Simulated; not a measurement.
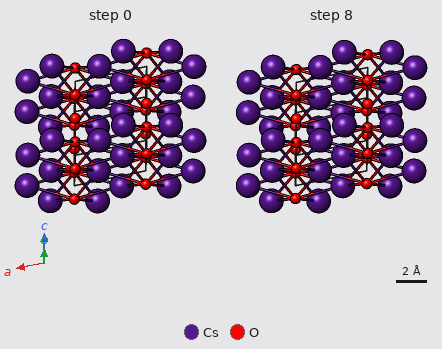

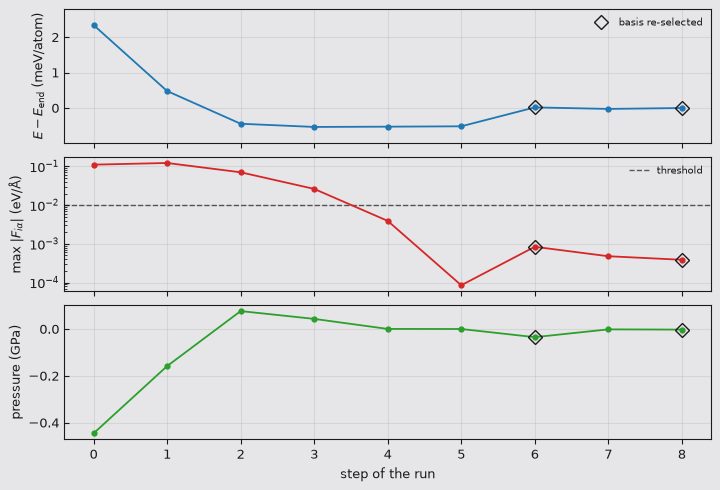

First and last geometry of a relaxation of a crystal of Cs$_{2}$O$_{3}$ (a generated structure, set up in P6/mmm), with the history of the run. The picture is a ball-and-stick view of the cell of the calculation, seen from a free direction.

Computed with DFT PBE, scalar-relativistic, plane waves, PAW.

Input file:
```yaml
crystal:
  lattice:
    - [5.6506015453, 0.0, 0.0]
    - [-2.8253007727, 4.8935644849, 0.0]
    - [0.0, 0.0, 5.4853897337]
  atoms:
    - { symbol: Cs, position: [0.3333333333, 0.6666666667, 0.0] }
    - { symbol: Cs, position: [0.6666666667, 0.3333333333, 0.0] }
    - { symbol: O, position: [0.0, 0.0, 0.181088808] }
    - { symbol: O, position: [0.0, 0.0, 0.818911192] }
    - { symbol: O, position: [0.0, 0.0, 0.5] }
basis:
  ecutwfc: 420
kpoints:
  mp_grid: { grid: [9, 9, 8] }
hamiltonian:
  xc: pbe
scf:
  occupations: { method: gaussian, width: 0.1 }
output:
  forces: true
  stress: true
  eigenvalues: true
  write_density: true
  write_potential: true
  elf: true
  volumetric_format: npy
relax:
  adjacent_minimum: "off"
  f_tol: 0.01
  max_steps: 80
  cell: { stress_tol: 0.05 }
```

Launched with:
```bash
dft run input.yaml --threads 1 --pin off --max-ram 2048MiB --backend cpu --events-out ev --progress --plain --runs-dir out
```

Did the run converge, and what did it change?

Answer. It converged. The energy falls by 2.3 meV per atom in 6 accepted moves (8 points after the start). Largest force component: 0.11 eV/Å at the start, 0.00039 eV/Å at the end. Pressure: −0.45 GPa at the start and 0.00 GPa at the end. The SCF was repeated twice at an unchanged geometry on a basis and grid sized afresh for the cell, which shifted the energy by 0.5 meV per atom at most. The largest moves relative to the cell, 0.027 Å, are those of O3 and O4. O3 goes along −c. Cs stays in place. Cell: a = b 5.651 → 5.642 Å (−0.2 %), c 5.485 → 5.413 Å (−1.3 %). Volume −1.6 %. Near-neighbour distances that change, for instance: Cs1–O3 3.410 → 3.394 Å, Cs1–Cs2 3.262 → 3.257 Å. The space group stays P6/mmm (No. 191). The run took 2.1 min on 1 thread of Arm Neoverse V1 (shared host), peak memory 0.49 GiB.
